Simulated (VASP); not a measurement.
**Run report: BaZrO3, geometry relaxation (part 1 of 5)**

System: BaZrO3 (Pm-3m, 5 atoms in the cell).
Method: Kohn-Sham DFT of a periodic cell, PBE, VASP PAW PBE potentials, recommended, no spin polarisation (VASP 6.6.1).

The structure was built on a prototype by a generator; it need not be a known phase.

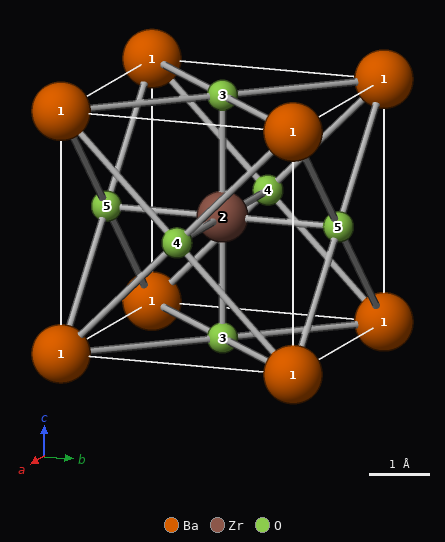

Fig. 1: The structure as given in the input (ball-and-stick view of the cell of the calculation, seen slightly off an axis; atoms are numbered from 1 in the order of the input).

### INCAR
```
ALGO     = Fast           # electronic algorithm
EDIFF    = 1E-6           # SCF threshold, eV
EDIFFG   = -0.005         # ionic threshold
ENCUT    = 230            # plane-wave cutoff, eV
GGA      = PE             # functional
IBRION   = 2              # ionic algorithm
ISIF     = 3              # what is computed and relaxed
ISMEAR   = 0              # smearing method
KPAR     = 2            
LASPH    = True           # aspherical terms in the spheres
LCHARG   = False          # write CHGCAR
LREAL    = False          # projectors in reciprocal space
LWAVE    = False          # write WAVECAR
NELM     = 120            # most SCF steps
NSW      = 60             # ionic steps
PREC     = Accurate       # precision mode
SIGMA    = 0.02           # smearing width, eV
```

### KPOINTS
```
k-points
0
Gamma
  6 6 6
```

### POSCAR
```
BaZrO3
1.0
    4.2000000000      0.0000000000      0.0000000000
    0.0000000000      4.2000000000      0.0000000000
    0.0000000000      0.0000000000      4.2000000000
Ba Zr O
1 1 3
Direct
    0.0000000000      0.0000000000      0.0000000000
    0.5000000000      0.5000000000      0.5000000000
    0.5000000000      0.5000000000      0.0000000000
    0.0000000000      0.5000000000      0.5000000000
    0.5000000000      0.0000000000      0.5000000000
```

Run on 2 threads of Intel Xeon @ 2.90GHz (Ice Lake), 360 GiB of memory available, shared host.

Launch command:
```bash
cat potpaw_PBE.64/Ba_sv/POTCAR potpaw_PBE.64/Zr_sv/POTCAR potpaw_PBE.64/O/POTCAR > POTCAR
mpirun -np 2 vasp_std > vasp.out
```

### OSZICAR
```
N       E                     dE             d eps       ncg     rms          rms(c)
DAV:   1     0.184364392167E+03    0.18436E+03   -0.14417E+04  1016   0.876E+02
DAV:   2    -0.352762893363E+02   -0.21964E+03   -0.21520E+03  1232   0.275E+02
DAV:   3    -0.468888843984E+02   -0.11613E+02   -0.11602E+02  1632   0.584E+01
DAV:   4    -0.470465352895E+02   -0.15765E+00   -0.15762E+00  1288   0.561E+00
DAV:   5    -0.470489634674E+02   -0.24282E-02   -0.24281E-02  1368   0.571E-01    0.292E+01
RMM:   6    -0.429100941884E+02    0.41389E+01   -0.12426E+01   974   0.166E+01    0.138E+01
RMM:   7    -0.427832624805E+02    0.12683E+00   -0.40123E+00  1156   0.743E+00    0.519E+00
RMM:   8    -0.427505530793E+02    0.32709E-01   -0.13620E+00  1038   0.623E+00    0.155E+00
RMM:   9    -0.426808019715E+02    0.69751E-01   -0.26212E-01  1097   0.284E+00    0.435E-01
RMM:  10    -0.427141597100E+02   -0.33358E-01   -0.31290E-01  1154   0.229E+00    0.968E-01
RMM:  11    -0.426909888440E+02    0.23171E-01   -0.10294E-01  1088   0.152E+00    0.196E-01
RMM:  12    -0.426937348863E+02   -0.27460E-02   -0.26852E-02  1272   0.600E-01    0.243E-01
RMM:  13    -0.426941229043E+02   -0.38802E-03   -0.10598E-02  1212   0.394E-01    0.260E-01
RMM:  14    -0.426944966881E+02   -0.37378E-03   -0.46294E-03  1282   0.233E-01    0.267E-01
RMM:  15    -0.426951113018E+02   -0.61461E-03   -0.26938E-03  1216   0.215E-01    0.308E-01
RMM:  16    -0.426949811775E+02    0.13012E-03   -0.70575E-04  1234   0.104E-01    0.262E-01
RMM:  17    -0.426949366294E+02    0.44548E-04   -0.34617E-04  1257   0.626E-02    0.240E-01
RMM:  18    -0.426947450569E+02    0.19157E-03   -0.30052E-04  1266   0.755E-02    0.175E-01
RMM:  19    -0.426947030721E+02    0.41985E-04   -0.17138E-04  1133   0.466E-02    0.154E-01
RMM:  20    -0.426946813248E+02    0.21747E-04   -0.92976E-05  1183   0.338E-02    0.131E-01
RMM:  21    -0.426946481247E+02    0.33200E-04   -0.10901E-04  1208   0.379E-02    0.973E-02
RMM:  22    -0.426946118006E+02    0.36324E-04   -0.16077E-04  1337   0.527E-02    0.445E-02
RMM:  23    -0.426946104656E+02    0.13350E-05   -0.91112E-05  1158   0.313E-02    0.214E-02
RMM:  24    -0.426946134247E+02   -0.29592E-05   -0.40977E-05   906   0.183E-02    0.103E-02
RMM:  25    -0.426946171797E+02   -0.37550E-05   -0.43211E-05   885   0.169E-02    0.168E-03
RMM:  26    -0.426946191371E+02   -0.19574E-05   -0.20474E-05   608   0.111E-02    0.118E-03
RMM:  27    -0.426946212401E+02   -0.21029E-05   -0.23112E-05   510   0.929E-03    0.149E-03
RMM:  28    -0.426946221685E+02   -0.92845E-06   -0.11452E-05   500   0.826E-03    0.195E-03
RMM:  29    -0.426946233308E+02   -0.11623E-05   -0.14115E-05   529   0.772E-03    0.116E-03
RMM:  30    -0.426946239480E+02   -0.61717E-06   -0.75005E-06   451   0.678E-03
   1 F= -.42694624E+02 E0= -.42694624E+02  d E =-.426946E+02
       N       E                     dE             d eps       ncg     rms          rms(c)
DAV:   1    -0.203306017668E+03   -0.16061E+03   -0.17983E+04   976   0.136E+03    0.564E+02
RMM:   2     0.582280649306E+02    0.26153E+03   -0.45870E+02   962   0.230E+02    0.230E+02
RMM:   3     0.139936472370E+03    0.81708E+02   -0.22535E+02   977   0.142E+02    0.497E+01
RMM:   4     0.137814910584E+03   -0.21216E+01   -0.41810E+01  1120   0.474E+01    0.120E+01
RMM:   5     0.135096395675E+03   -0.27185E+01   -0.24698E+01  1182   0.276E+01    0.206E+01
RMM:   6     0.133692128842E+03   -0.14043E+01   -0.69604E+00  1236   0.120E+01    0.134E+01
RMM:   7     0.133514351493E+03   -0.17778E+00   -0.14912E+00  1260   0.558E+00    0.158E+01
RMM:   8     0.131951900987E+03   -0.15625E+01   -0.30872E+00  1249   0.105E+01    0.117E+01
RMM:   9     0.131711553778E+03   -0.24035E+00   -0.10439E+00  1206   0.547E+00    0.714E+00
RMM:  10     0.131693305387E+03   -0.18248E-01   -0.32271E-01  1122   0.368E+00    0.617E+00
RMM:  11     0.131706254114E+03    0.12949E-01   -0.92097E-02  1170   0.162E+00    0.564E+00
RMM:  12     0.131728384573E+03    0.22130E-01   -0.71315E-02  1054   0.262E+00    0.359E+00
RMM:  13     0.131716248336E+03   -0.12136E-01   -0.14618E-01  1033   0.118E+00    0.312E+00
RMM:  14     0.131714375689E+03   -0.18726E-02   -0.70665E-03  1157   0.334E-01    0.337E+00
RMM:  15     0.131721253847E+03    0.68782E-02   -0.63842E-02  1466   0.238E+00    0.692E-01
RMM:  16     0.131721098882E+03   -0.15497E-03   -0.15383E-02  1308   0.123E+00    0.567E-01
RMM:  17     0.131720893632E+03   -0.20525E-03   -0.33908E-03  1209   0.256E-01    0.595E-01
RMM:  18     0.131721840805E+03    0.94717E-03    0.16087E-04  1092   0.586E-01    0.198E-01
RMM:  19     0.131721883265E+03    0.42460E-04   -0.52923E-04  1035   0.194E-01    0.124E-01
RMM:  20     0.131722314543E+03    0.43128E-03    0.34971E-03  1026   0.123E-01    0.787E-02
RMM:  21     0.131722400099E+03    0.85556E-04    0.17502E-04  1051   0.831E-02    0.626E-02
RMM:  22     0.131722835275E+03    0.43518E-03    0.37194E-03   902   0.547E-02    0.256E-02
RMM:  23     0.131722949364E+03    0.11409E-03    0.44241E-04   674   0.443E-02    0.149E-02
RMM:  24     0.131723403990E+03    0.45463E-03    0.38507E-03   627   0.361E-02    0.282E-03
RMM:  25     0.131723547744E+03    0.14375E-03    0.64403E-04   383   0.312E-02    0.298E-03
RMM:  26     0.131724028525E+03    0.48078E-03    0.40033E-03   334   0.299E-02    0.214E-03
RMM:  27     0.131724205064E+03    0.17654E-03    0.84776E-04   277   0.296E-02    0.209E-03
RMM:  28     0.131724718906E+03    0.51384E-03    0.42020E-03   223   0.294E-02    0.190E-03
RMM:  29     0.131724932450E+03    0.21354E-03    0.10711E-03   428   0.304E-02    0.138E-03
RMM:  30     0.131725487534E+03    0.55508E-03    0.44575E-03   196   0.298E-02    0.155E-03
RMM:  31     0.131725743561E+03    0.25603E-03    0.13216E-03   249   0.307E-02    0.148E-03
RMM:  32     0.131726349395E+03    0.60583E-03    0.47785E-03   184   0.310E-02    0.147E-03
RMM:  33     0.131726655009E+03    0.30561E-03    0.16116E-03   176   0.319E-02    0.114E-03
RMM:  34     0.131727322617E+03    0.66761E-03    0.51754E-03   222   0.325E-02    0.114E-03
RMM:  35     0.131727686621E+03    0.36400E-03    0.19513E-03   158   0.334E-02    0.114E-03
RMM:  36     0.131728428900E+03    0.74228E-03    0.56609E-03   197   0.343E-02    0.132E-03
RMM:  37     0.131728862699E+03    0.43380E-03    0.23601E-03   157   0.353E-02    0.151E-03
RMM:  38     0.131729694859E+03    0.83216E-03    0.62496E-03   152   0.362E-02    0.176E-03
RMM:  39     0.131730212526E+03    0.51767E-03    0.28557E-03   165   0.376E-02    0.177E-03
RMM:  40     0.131731152502E+03    0.93998E-03    0.69593E-03   154   0.385E-02    0.204E-03
RMM:  41     0.131731771265E+03    0.61876E-03    0.34594E-03   201   0.402E-02    0.217E-03
RMM:  42     0.131732840303E+03    0.10690E-02    0.78122E-03   155   0.412E-02    0.246E-03
RMM:  43     0.131733581268E+03    0.74097E-03    0.41981E-03   141   0.428E-02    0.264E-03
RMM:  44     0.131734804747E+03    0.12235E-02    0.88356E-03   143   0.441E-02    0.305E-03
RMM:  45     0.131735693806E+03    0.88906E-03    0.51043E-03   135   0.459E-02    0.328E-03
RMM:  46     0.131737102122E+03    0.14083E-02    0.10064E-02   143   0.473E-02    0.380E-03
RMM:  47     0.131738171106E+03    0.10690E-02    0.62202E-03   154   0.494E-02    0.431E-03
RMM:  48     0.131739800836E+03    0.16297E-02    0.11540E-02   135   0.509E-02    0.505E-03
RMM:  49     0.131741089017E+03    0.12882E-02    0.75988E-03   134   0.530E-02    0.539E-03
RMM:  50     0.131742984483E+03    0.18955E-02    0.13317E-02   133   0.548E-02    0.621E-03
RMM:  51     0.131744540375E+03    0.15559E-02    0.93087E-03   135   0.572E-02    0.667E-03
RMM:  52     0.131746755265E+03    0.22149E-02    0.15464E-02   136   0.593E-02    0.766E-03
RMM:  53     0.131748639086E+03    0.18838E-02    0.11438E-02   131   0.619E-02    0.828E-03
RMM:  54     0.131751238732E+03    0.25996E-02    0.18065E-02   130   0.641E-02    0.954E-03
RMM:  55     0.131753525304E+03    0.22866E-02    0.14101E-02   135   0.670E-02    0.103E-02
RMM:  56     0.131756589181E+03    0.30639E-02    0.21228E-02   127   0.695E-02    0.119E-02
RMM:  57     0.131759371387E+03    0.27822E-02    0.17441E-02   133   0.727E-02    0.129E-02
RMM:  58     0.131762995867E+03    0.36245E-02    0.25083E-02   130   0.754E-02    0.149E-02
RMM:  59     0.131766388433E+03    0.33926E-02    0.21639E-02   130   0.789E-02    0.163E-02
RMM:  60     0.131770688927E+03    0.43005E-02    0.29783E-02   127   0.820E-02    0.188E-02
RMM:  61     0.131774832001E+03    0.41431E-02    0.26913E-02   126   0.857E-02    0.208E-02
RMM:  62     0.131779943273E+03    0.51113E-02    0.35491E-02   200   0.893E-02    0.244E-02
RMM:  63     0.131785003642E+03    0.50604E-02    0.33505E-02   123   0.932E-02    0.270E-02
RMM:  64     0.131791076166E+03    0.60725E-02    0.42341E-02   117   0.969E-02    0.310E-02
RMM:  65     0.131797242220E+03    0.61661E-02    0.41631E-02   118   0.101E-01    0.344E-02
RMM:  66     0.131804425248E+03    0.71830E-02    0.50353E-02   117   0.105E-01    0.395E-02
RMM:  67     0.131811888655E+03    0.74634E-02    0.51392E-02   164   0.110E-01    0.445E-02
RMM:  68     0.131818898888E+03    0.70102E-02    0.59272E-02   116   0.114E-01    0.393E-01
RMM:  69     0.131819022280E+03    0.12339E-03    0.71104E-03   557   0.237E-02    0.444E-01
RMM:  70     0.131819154496E+03    0.13222E-03   -0.17651E-05  1056   0.299E-02    0.478E-01
RMM:  71     0.131819153453E+03   -0.10433E-05   -0.16663E-06   583   0.574E-03    0.479E-01
RMM:  72     0.131818978910E+03   -0.17454E-03   -0.18305E-05   973   0.365E-02    0.461E-01
RMM:  73     0.131818995885E+03    0.16975E-04   -0.14897E-06   572   0.101E-02    0.451E-01
RMM:  74     0.131819077899E+03    0.82014E-04   -0.88878E-06   962   0.257E-02    0.432E-01
RMM:  75     0.131819105091E+03    0.27192E-04   -0.41307E-06   679   0.139E-02    0.424E-01
RMM:  76     0.131819213219E+03    0.10813E-03   -0.19926E-05  1096   0.401E-02    0.403E-01
RMM:  77     0.131819151436E+03   -0.61783E-04   -0.38686E-06   698   0.124E-02    0.384E-01
RMM:  78     0.131819165258E+03    0.13822E-04   -0.36524E-06   686   0.142E-02    0.369E-01
RMM:  79     0.131819166937E+03    0.16783E-05   -0.92326E-07   543   0.478E-03    0.366E-01
RMM:  80     0.131819040189E+03   -0.12675E-03   -0.16625E-05  1019   0.277E-02    0.327E-01
RMM:  81     0.131818973992E+03   -0.66197E-04   -0.11610E-05   925   0.245E-02    0.309E-01
RMM:  82     0.131818813769E+03   -0.16022E-03   -0.57112E-05  1185   0.669E-02    0.381E-01
RMM:  83     0.131818742540E+03   -0.71229E-04   -0.57072E-06   741   0.139E-02    0.370E-01
RMM:  84     0.131818814394E+03    0.71854E-04   -0.39439E-06   700   0.141E-02    0.383E-01
RMM:  85     0.131818855966E+03    0.41572E-04   -0.17652E-06   579   0.857E-03    0.387E-01
RMM:  86     0.131818875508E+03    0.19542E-04   -0.67808E-07   520   0.450E-03    0.387E-01
RMM:  87     0.131818986532E+03    0.11102E-03   -0.22929E-05  1103   0.358E-02    0.423E-01
RMM:  88     0.131818987988E+03    0.14565E-05   -0.25200E-06   646   0.717E-03    0.424E-01
RMM:  89     0.131819033403E+03    0.45415E-04   -0.26832E-06   647   0.128E-02    0.434E-01
RMM:  90     0.131819122637E+03    0.89234E-04   -0.61842E-06   785   0.200E-02    0.445E-01
RMM:  91     0.131819179232E+03    0.56594E-04   -0.32398E-06   652   0.134E-02    0.451E-01
RMM:  92     0.131819311442E+03    0.13221E-03   -0.10103E-05   923   0.199E-02    0.456E-01
RMM:  93     0.131819416128E+03    0.10469E-03   -0.78144E-06   835   0.179E-02    0.458E-01
RMM:  94     0.131819654812E+03    0.23868E-03   -0.29800E-05  1118   0.349E-02    0.436E-01
RMM:  95     0.131820150575E+03    0.49576E-03   -0.14335E-04  1429   0.774E-02    0.408E-01
RMM:  96     0.131820717780E+03    0.56721E-03   -0.28470E-04  1515   0.100E-01    0.342E-01
RMM:  97     0.131821173150E+03    0.45537E-03   -0.34295E-04  1534   0.105E-01    0.283E-01
RMM:  98     0.131821433253E+03    0.26010E-03   -0.27254E-04  1442   0.880E-02    0.216E-01
RMM:  99     0.131821537611E+03    0.10436E-03   -0.13888E-04  1341   0.595E-02    0.171E-01
RMM: 100     0.131821568899E+03    0.31288E-04   -0.46628E-05  1135   0.332E-02    0.151E-01
RMM: 101     0.131821569862E+03    0.96348E-06   -0.13791E-05   810   0.197E-02    0.144E-01
RMM: 102     0.131821531857E+03   -0.38005E-04   -0.74679E-05  1263   0.678E-02    0.209E-01
RMM: 103     0.131821509257E+03   -0.22600E-04   -0.84367E-06   802   0.159E-02    0.201E-01
RMM: 104     0.131821490041E+03   -0.19216E-04   -0.33108E-06   633   0.145E-02    0.195E-01
RMM: 105     0.131821490440E+03    0.39942E-06   -0.10541E-06   544   0.100E-02
   2 F= 0.13182149E+03 E0= 0.13182178E+03  d E =0.174516E+03
       N       E                     dE             d eps       ncg     rms          rms(c)
DAV:   1    -0.308359417767E+03   -0.44018E+03   -0.74600E+03  1240   0.535E+02    0.263E+02
RMM:   2    -0.465445461075E+02    0.26181E+03   -0.72453E+02  1014   0.200E+02    0.246E+02
RMM:   3    -0.327200994250E+02    0.13824E+02   -0.12065E+02  1039   0.621E+01    0.171E+02
RMM:   4    -0.500368459992E+02   -0.17317E+02   -0.22376E+02  1141   0.757E+01    0.216E+01
RMM:   5    -0.457297829682E+02    0.43071E+01   -0.16380E+01  1067   0.221E+01    0.185E+01
RMM:   6    -0.424303810247E+02    0.32994E+01   -0.29929E+01  1065   0.254E+01    0.434E+00
RMM:   7    -0.428639102588E+02   -0.43353E+00   -0.48710E+00  1100   0.781E+00    0.318E+00
RMM:   8    -0.429664726094E+02   -0.10256E+00   -0.40581E+00  1045   0.579E+00    0.234E+00
RMM:   9    -0.430104212192E+02   -0.43949E-01   -0.49514E-01  1143   0.217E+00    0.945E-01
RMM:  10    -0.430286138599E+02   -0.18193E-01   -0.15714E-01  1263   0.906E-01    0.209E-01
RMM:  11    -0.430324537596E+02   -0.38399E-02   -0.39784E-02  1197   0.552E-01    0.195E-01
RMM:  12    -0.430350747903E+02   -0.26210E-02   -0.25259E-02  1193   0.393E-01    0.108E-01
RMM:  13    -0.430364796191E+02   -0.14048E-02   -0.14790E-02  1241   0.256E-01    0.307E-02
RMM:  14    -0.430377660922E+02   -0.12865E-02   -0.12687E-02  1218   0.183E-01    0.407E-02
RMM:  15    -0.430385331184E+02   -0.76703E-03   -0.76798E-03  1206   0.155E-01    0.386E-02
RMM:  16    -0.430392158296E+02   -0.68271E-03   -0.69105E-03  1100   0.129E-01    0.417E-02
RMM:  17    -0.430397505077E+02   -0.53468E-03   -0.54834E-03  1058   0.118E-01    0.345E-02
RMM:  18    -0.430401439704E+02   -0.39346E-03   -0.40363E-03   857   0.995E-02    0.390E-02
RMM:  19    -0.430404294562E+02   -0.28549E-03   -0.29679E-03   840   0.931E-02    0.377E-02
RMM:  20    -0.430407696818E+02   -0.34023E-03   -0.35314E-03   688   0.860E-02    0.391E-02
RMM:  21    -0.430409987433E+02   -0.22906E-03   -0.24215E-03   633   0.806E-02    0.399E-02
RMM:  22    -0.430412680327E+02   -0.26929E-03   -0.28398E-03   667   0.781E-02    0.401E-02
RMM:  23    -0.430414380111E+02   -0.16998E-03   -0.18625E-03   649   0.747E-02    0.400E-02
RMM:  24    -0.430416614944E+02   -0.22348E-03   -0.23826E-03   410   0.715E-02    0.412E-02
RMM:  25    -0.430418099694E+02   -0.14847E-03   -0.16350E-03   604   0.706E-02    0.423E-02
RMM:  26    -0.430419816787E+02   -0.17171E-03   -0.18829E-03   576   0.685E-02    0.429E-02
RMM:  27    -0.430421111437E+02   -0.12947E-03   -0.14447E-03   361   0.665E-02    0.436E-02
RMM:  28    -0.430422739491E+02   -0.16281E-03   -0.17508E-03   671   0.679E-02    0.468E-02
RMM:  29    -0.430423939079E+02   -0.11996E-03   -0.13365E-03   667   0.656E-02    0.485E-02
RMM:  30    -0.430425454158E+02   -0.15151E-03   -0.16525E-03   675   0.648E-02    0.508E-02
RMM:  31    -0.430426553063E+02   -0.10989E-03   -0.12432E-03   644   0.635E-02    0.522E-02
RMM:  32    -0.430427950078E+02   -0.13970E-03   -0.15656E-03   381   0.615E-02    0.530E-02
RMM:  33    -0.430428960626E+02   -0.10105E-03   -0.11836E-03   315   0.607E-02    0.533E-02
RMM:  34    -0.430430290108E+02   -0.13295E-03   -0.14996E-03   428   0.605E-02    0.540E-02
RMM:  35    -0.430431248388E+02   -0.95828E-04   -0.11405E-03   283   0.595E-02    0.540E-02
RMM:  36    -0.430432499734E+02   -0.12513E-03   -0.14570E-03   391   0.592E-02    0.533E-02
```

Cost: the PBE cell relaxation behind this (5 atoms in its input) took 4.4 min of wall time on 2 MPI ranks of Intel Xeon Platinum 8375C (Ice Lake). The machine was shared with other jobs.
